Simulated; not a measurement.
System: a (001) slab cut from RaBr2 (P-3m1), of composition RaBr4 (not the bulk's), ended by Br planes, 5 atoms in the cell.

```xyz
5
Lattice="5.0932 0.0000 0.0000 -2.5466 4.4108 0.0000 0.0000 0.0000 23.4767" Properties=species:S:1:pos:R:3 pbc="T T T"
Br    0.0000    2.9405    9.7816
Br    2.5466    1.4703    9.7831
Ra    0.0000    0.0000   11.7384
Br    0.0000    2.9405   13.6936
Br    2.5466    1.4703   13.6952
```

Computed with an electronic-structure code: DFT PBE+D3(BJ), scalar-relativistic, plane waves, PAW, no spin polarisation, 6×6×1 k mesh, 600 eV cutoff, Gaussian smearing of 0.05 eV.

What does the potential across the slab give for the work function?

The work function is 6.14 eV, the same on both faces. The two vacuum levels agree, so the slab has no net dipole along its normal. The outermost atoms are 3.9 Å apart, which leaves 19.6 Å of vacuum in a cell 23.5 Å high.

Spin-orbit coupling is left out, which matters for Ra.

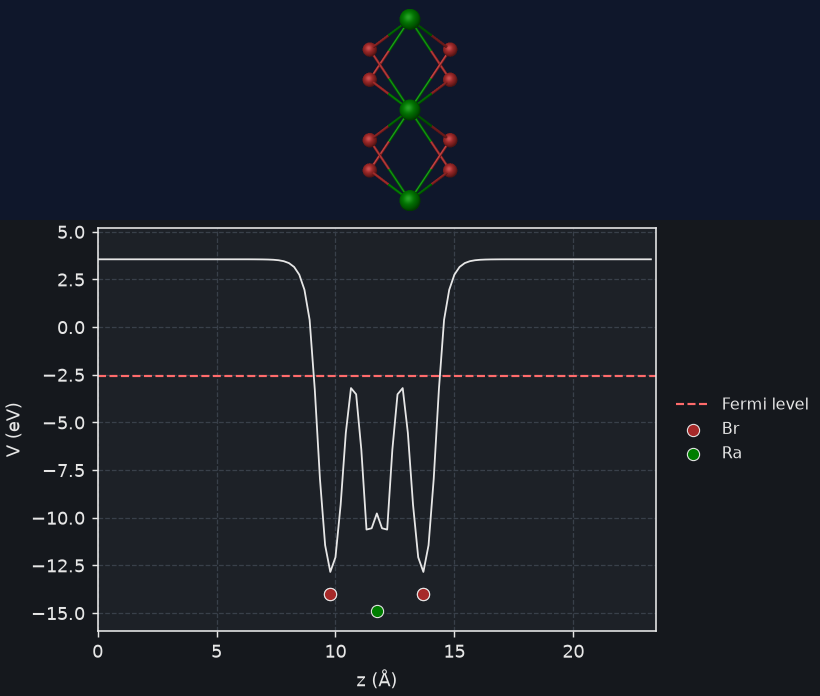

Plane-averaged electrostatic potential energy of an electron across the slab; circles at the bottom mark the heights of the atoms. The structure is drawn too.

The PBE+D3(BJ) single point behind this (5 atoms in its input) needed 86 s (wall time) on 2 threads of Arm Neoverse V2, with a peak memory of 2 GiB. Launch command: `dft run input.yaml --threads 2 --pin off --max-ram 4096MiB --backend cpu --events-out ev --progress --plain --runs-dir out`. The host was shared, and the program was a development build.
